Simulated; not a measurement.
# Geometry relaxation, with input and output: WNH₃ClF₄ (part 1 of 2)

- system: WNH₃ClF₄, multiplicity 2
- method: UKS PBE/def2-SVP

The input holds or restrains some coordinates. It belongs to a series of runs on one base structure; here: pulled along the bonds that form and break, towards end A. Figures and captions count atoms from 1; the log counts them from 0 in places.

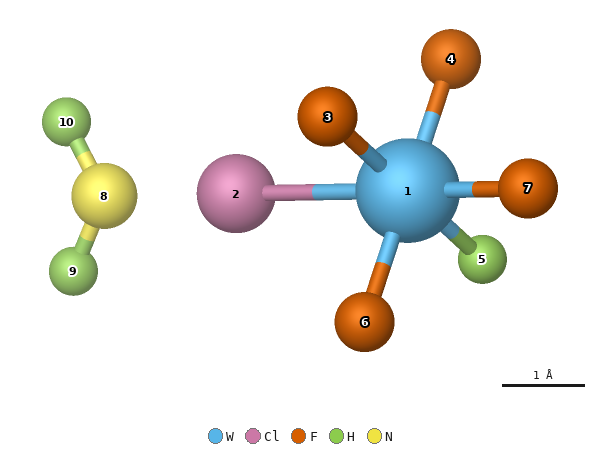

Fig. 1: The input geometry (ball-and-stick view, seen at a tilt; atoms are numbered from 1 in the order of the input). Sticks mark near contacts.

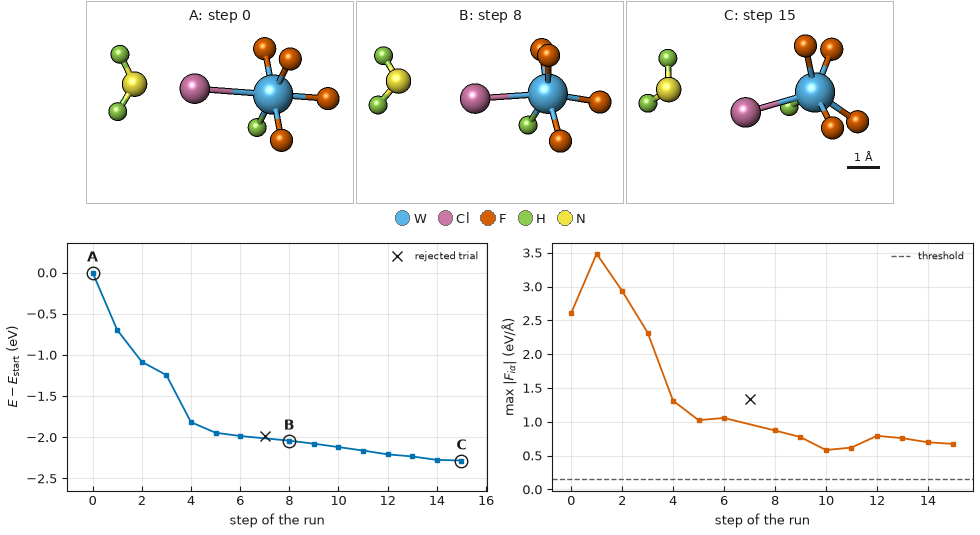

Fig. 2: Frames of the restrained relaxation (ball-and-stick view, seen at a tilt) above the curves, on which the letters mark them (the first geometry is step 0 here and step 1 in the log).

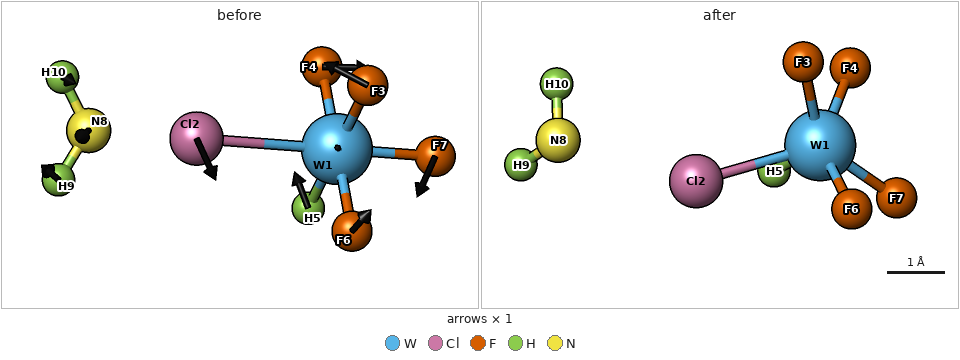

Fig. 3: Before (left) and after (right) the restrained relaxation, at one scale (ball-and-stick view, seen at a tilt). The black arrows give the displacements, at true length. Over 15 geometry steps the energy falls by 2.282 eV. Largest force component: 2.6 eV/Å at the start, 0.67 eV/Å at the end. The line search rejected the trial step at point 7 (counted from 0) and went back. F3 moves most after the best rigid fit: 0.91 Å. By element the largest moves are F 0.91 Å, Cl 0.86 Å, H 0.72 Å, N 0.62 Å, W 0.10 Å. Among the contacts that change: W1–Cl2 2.640 → 2.367 Å, W1–H5 1.720 → 1.684 Å, W1–F3 1.850 → 1.876 Å, W1–F4 1.850 → 1.873 Å. Among the angles that change: F3–W1–F7 90.0° → 142.3°, F3–W1–H5 180.0° → 128.7°, Cl2–W1–F7 180.0° → 131.1°. (Atoms are counted from 1 in the order of the input.)

The input that produced these results follows, with the program's output.

Input
```yaml
crystal:
  periodic: [false, false, false]
  atoms:
    - { symbol: W, position_ang: [0.0, 0.0, 0.0] }
    - { symbol: Cl, position_ang: [0.0, 0.0, 2.64] }
    - { symbol: F, position_ang: [1.85, 0.0, 0.0] }
    - { symbol: F, position_ang: [0.0, 1.85, 0.0] }
    - { symbol: H, position_ang: [-1.72, 0.0, 0.0] }
    - { symbol: F, position_ang: [0.0, -1.85, 0.0] }
    - { symbol: F, position_ang: [0.0, 0.0, -1.85] }
    - { symbol: "N", position_ang: [0.0, 0.0, 4.67] }
    - { symbol: H, position_ang: [-0.496, -0.7725, 5.2] }
    - { symbol: H, position_ang: [0.496, 0.7725, 5.2] }
magnetization:
  spin_polarized: true
  initial_magnetization: 1
basis:
  gaussian: { orbitals: def2-SVP }
hamiltonian:
  xc: pbe
relax:
  f_tol: 0.15
  max_steps: 25
  restrain:
    - { distance: [1, 7], at: 2.93, k: 30.0 }
    - { distance: [0, 1], at: 2.39, k: 30.0 }
```

Launched with:
```bash
dft run input.yaml --threads 4 --pin off --max-ram 5120MiB --backend cpu --events-out ev --progress --plain --runs-dir out
```

The program's output
```
The last accepted step is kept in [file] (removed where the run ends without a failure and the disk answers)
Engine: dft, aarch64-unknown-linux-gnu
Functional definition: PBE
  parameter kappa = 0.804
  parameter beta = 0.06672455060314922
  exchange = pbe_x(kappa = kappa, mu = beta*pi^2/3)
  correlation = pbe_c(beta = beta)
1440 factors; their error is unknown
mean field evaluation 1: about -26706.3416 eV, gradient 6.8e1 eV
mean field evaluation 2: about -26262.0292 eV, gradient 2.3e2 eV
mean field evaluation 4: about -26527.4011 eV, gradient 1.6e2 eV
mean field evaluation 8: about -26726.4371 eV, gradient 6.3e-1 eV
mean field evaluation 16: about -26726.4190 eV, gradient 1.6e-5 eV
mean field evaluation 32: about -26722.4117 eV, gradient 2.0e1 eV
mean field evaluation 64: about -26723.1698 eV, gradient 1.3e1 eV
mean field evaluation 96: about -26726.0659 eV, gradient 3.1e-1 eV
mean field -26726.41897885 eV, -982.1777816551 hartree, gradient 1.6e-5 eV, S^2 1.058326; 8 other end points of the search recorded, 0 dependent functions left out
the calculation of the forces begins
reference -26726.41905392 eV, -982.1777844142 hartree; 39, 38 occupied and 96, 97 virtual orbitals, 1440 factors
relax step   1: F+E_penalty+E_count = -26726.41897885 eV  Δ(F+E_penalty+E_count) = +0.000e0 eV  max|allowed force component| = 2.607e0 eV/Å  E_restraint = 13.08750000 eV  max|allowed force component, restraints' pulls added| = 3.658e1 eV/Å  Δτ_max = 0.0000 Å  (328 SCF iters, accepted)
  distance Cl 1 - N 7 = 2.0300 Å
  distance W 0 - Cl 1 = 2.6400 Å
these checks for a lower state are left out or cut short: starts, cluster_reference, orbital_swaps, neighbouring_geometries, increment
1440 factors; their error is unknown
mean field -26727.11546651 eV, -982.2033771046 hartree, gradient 8.6e-6 eV, S^2 0.778509; 0 other end points of the search recorded, 0 dependent functions left out
[... from here on the field's lines of each further geometry are left out, up to the last ...]
relax step   2: F+E_penalty+E_count = -26727.11546651 eV  Δ(F+E_penalty+E_count) = -6.965e-1 eV  max|allowed force component| = 3.485e0 eV/Å  E_restraint = 5.03237409 eV  max|allowed force component, restraints' pulls added| = 2.205e1 eV/Å  Δτ_max = 0.1949 Å  (80 SCF iters, accepted)
relax step   3: F+E_penalty+E_count = -26727.50171004 eV  Δ(F+E_penalty+E_count) = -3.862e-1 eV  max|allowed force component| = 2.936e0 eV/Å  E_restraint = 1.26487185 eV  max|allowed force component, restraints' pulls added| = 4.765e0 eV/Å  Δτ_max = 0.1949 Å  (48 SCF iters, accepted)
relax step   4: F+E_penalty+E_count = -26727.66377763 eV  Δ(F+E_penalty+E_count) = -1.621e-1 eV  max|allowed force component| = 2.320e0 eV/Å  E_restraint = 0.15586978 eV  max|allowed force component, restraints' pulls added| = 2.320e0 eV/Å  Δτ_max = 0.1974 Å  (54 SCF iters, accepted)
relax step   5: F+E_penalty+E_count = -26728.23476698 eV  Δ(F+E_penalty+E_count) = -5.710e-1 eV  max|allowed force component| = 1.312e0 eV/Å  E_restraint = 0.06089925 eV  max|allowed force component, restraints' pulls added| = 1.312e0 eV/Å  Δτ_max = 0.2000 Å  (45 SCF iters, accepted)
relax step   6: F+E_penalty+E_count = -26728.36352974 eV  Δ(F+E_penalty+E_count) = -1.288e-1 eV  max|allowed force component| = 1.025e0 eV/Å  E_restraint = 0.01815916 eV  max|allowed force component, restraints' pulls added| = 4.784e-1 eV/Å  Δτ_max = 0.1082 Å  (45 SCF iters, accepted)
relax step   7: F+E_penalty+E_count = -26728.40329387 eV  Δ(F+E_penalty+E_count) = -3.976e-2 eV  max|allowed force component| = 1.057e0 eV/Å  E_restraint = 0.00459633 eV  max|allowed force component, restraints' pulls added| = 8.587e-1 eV/Å  Δτ_max = 0.1943 Å  (45 SCF iters, accepted)
relax step   8: F+E_penalty+E_count = -26728.40925425 eV  Δ(F+E_penalty+E_count) = -5.960e-3 eV  max|allowed force component| = 1.335e0 eV/Å  E_restraint = 0.06666446 eV  max|allowed force component, restraints' pulls added| = 1.722e0 eV/Å  Δτ_max = 0.1808 Å  (44 SCF iters, rejected (line search))
relax step   9: F+E_penalty+E_count = -26728.45986372 eV  Δ(F+E_penalty+E_count) = -5.657e-2 eV  max|allowed force component| = 8.716e-1 eV/Å  E_restraint = 0.01268222 eV  max|allowed force component, restraints' pulls added| = 7.177e-1 eV/Å  Δτ_max = 0.0875 Å  (39 SCF iters, accepted)
relax step  10: F+E_penalty+E_count = -26728.49659434 eV  Δ(F+E_penalty+E_count) = -3.673e-2 eV  max|allowed force component| = 7.737e-1 eV/Å  E_restraint = 0.00990531 eV  max|allowed force component, restraints' pulls added| = 5.950e-1 eV/Å  Δτ_max = 0.1000 Å  (44 SCF iters, accepted)
relax step  11: F+E_penalty+E_count = -26728.53769899 eV  Δ(F+E_penalty+E_count) = -4.110e-2 eV  max|allowed force component| = 5.830e-1 eV/Å  E_restraint = 0.00478812 eV  max|allowed force component, restraints' pulls added| = 3.331e-1 eV/Å  Δτ_max = 0.1460 Å  (42 SCF iters, accepted)
relax step  12: F+E_penalty+E_count = -26728.57985509 eV  Δ(F+E_penalty+E_count) = -4.216e-2 eV  max|allowed force component| = 6.190e-1 eV/Å  E_restraint = 0.00277639 eV  max|allowed force component, restraints' pulls added| = 5.167e-1 eV/Å  Δτ_max = 0.1991 Å  (43 SCF iters, accepted)
relax step  13: F+E_penalty+E_count = -26728.62615548 eV  Δ(F+E_penalty+E_count) = -4.630e-2 eV  max|allowed force component| = 7.931e-1 eV/Å  E_restraint = 0.00333564 eV  max|allowed force component, restraints' pulls added| = 6.953e-1 eV/Å  Δτ_max = 0.1926 Å  (43 SCF iters, accepted)
relax step  14: F+E_penalty+E_count = -26728.65149918 eV  Δ(F+E_penalty+E_count) = -2.534e-2 eV  max|allowed force component| = 7.581e-1 eV/Å  E_restraint = 0.00723344 eV  max|allowed force component, restraints' pulls added| = 7.599e-1 eV/Å  Δτ_max = 0.1249 Å  (45 SCF iters, accepted)
relax step  15: F+E_penalty+E_count = -26728.69326484 eV  Δ(F+E_penalty+E_count) = -4.177e-2 eV  max|allowed force component| = 6.973e-1 eV/Å  E_restraint = 0.00560533 eV  max|allowed force component, restraints' pulls added| = 1.526e-1 eV/Å  Δτ_max = 0.2000 Å  (43 SCF iters, accepted)
the calculation of the forces begins
reference -26728.70085561 eV, -982.2616390796 hartree; 39, 38 occupied and 96, 97 virtual orbitals, 1440 factors
relax step  16: F+E_penalty+E_count = -26728.70078139 eV  Δ(F+E_penalty+E_count) = -7.517e-3 eV  max|allowed force component| = 6.735e-1 eV/Å  E_restraint = 0.00802522 eV  max|allowed force component, restraints' pulls added| = 9.875e-2 eV/Å  Δτ_max = 0.1121 Å  (44 SCF iters, accepted)
  distance Cl 1 - N 7 = 2.9301 Å
  distance W 0 - Cl 1 = 2.3669 Å
1440 factors; their error is unknown
mean field -26728.70078139 eV, -982.2616363522 hartree, gradient 2.2e-5 eV, S^2 0.752748; 3 other end points of the search recorded, 0 dependent functions left out
the calculation of the forces begins
reference -26728.70085561 eV, -982.2616390796 hartree; 39, 38 occupied and 96, 97 virtual orbitals, 1440 factors
Total energy: -26728.70085561 eV, -982.2616390796 hartree
Atom 0 at     0.096711     0.021723    -0.034018 Å, force    -0.137205    -0.188824     0.632503 eV/Å
Atom 1 at    -0.523330    -0.515263     2.186178 Å, force     0.195535     0.140586    -0.673512 eV/Å
Atom 2 at     1.735881     0.540403     0.715653 Å, force     0.006477    -0.062534    -0.028516 eV/Å
Atom 3 at     0.270377     1.721431    -0.802291 Å, force    -0.006259    -0.004529     0.005788 eV/Å
Atom 4 at    -1.440936     0.641524     0.262545 Å, force    -0.098745     0.047011     0.017196 eV/Å
Atom 5 at     0.561840    -1.785242    -0.209827 Å, force     0.045239     0.067619     0.045757 eV/Å
Atom 6 at    -0.731502    -0.356474    -1.670124 Å, force     0.003668    -0.001486     0.003731 eV/Å
Atom 7 at     0.246992    -0.472224     5.012903 Å, force    -0.021801     0.004598    -0.010666 eV/Å
Atom 8 at    -0.715046    -0.297873     5.386684 Å, force     0.003368     0.008614     0.006161 eV/Å
Atom 9 at     0.629012     0.501997     5.012297 Å, force     0.009723    -0.011055     0.001558 eV/Å
Dipole moment:    -0.235867     0.314593     0.230801 e Å
```

Trajectory as extended XYZ (Å, eV, eV/Å), 16 frames, from step=1 to step=16
```
10
Properties=species:S:1:pos:R:3:forces:R:3 step=1 energy=-26726.41898
W     0.0000    0.0000    0.0000   -0.7908  -0.0207   1.0215
Cl    0.0000    0.0000    2.6400   -0.2940  -0.0192  -2.0781
F     1.8500    0.0000    0.0000    2.6068   0.0551   0.2382
F     0.0000    1.8500    0.0000   -0.1993   0.1700   0.2237
H    -1.7200    0.0000    0.0000   -0.7082  -0.0282   0.1206
F     0.0000   -1.8500    0.0000   -0.3360  -0.1592   0.2521
F     0.0000    0.0000   -1.8500   -0.3720   0.0097  -0.4393
N     0.0000    0.0000    4.6700    0.2940  -0.1303   2.1638
H    -0.4960   -0.7725    5.2000    0.5242   0.9308  -0.7602
H     0.4960    0.7725    5.2000   -0.7248  -0.8081  -0.7424
10
Properties=species:S:1:pos:R:3:forces:R:3 step=2 energy=-26727.11547
W    -0.0003   -0.0001    0.0142    0.7258  -0.0303   2.0669
Cl   -0.0039   -0.0003    2.4452   -0.7924   0.0325  -3.4847
F     1.8736    0.0007    0.0034    1.4581  -0.0012   0.0226
F    -0.0025    1.8515    0.0035   -0.2621   0.1806  -0.0166
H    -1.7287   -0.0004    0.0019   -0.4929   0.0020  -0.0123
F    -0.0043   -1.8514    0.0038   -0.2637  -0.1774  -0.0025
F    -0.0050    0.0001   -1.8492   -0.6015   0.0225  -0.4573
N     0.0038   -0.0020    4.7974    0.6727  -0.3079  -0.9538
H    -0.5003   -0.7776    5.2198   -0.1802   0.1954   1.3937
H     0.4977    0.7795    5.2201   -0.2638   0.0839   1.4439
```

Cost: the PBE/def2-SVP relaxation behind this (10 atoms in its input) took 65 s on 4 threads of Arm Neoverse V2, with a peak memory of 0.3 GiB. The host was shared, so the time is rough. The program was a development build.
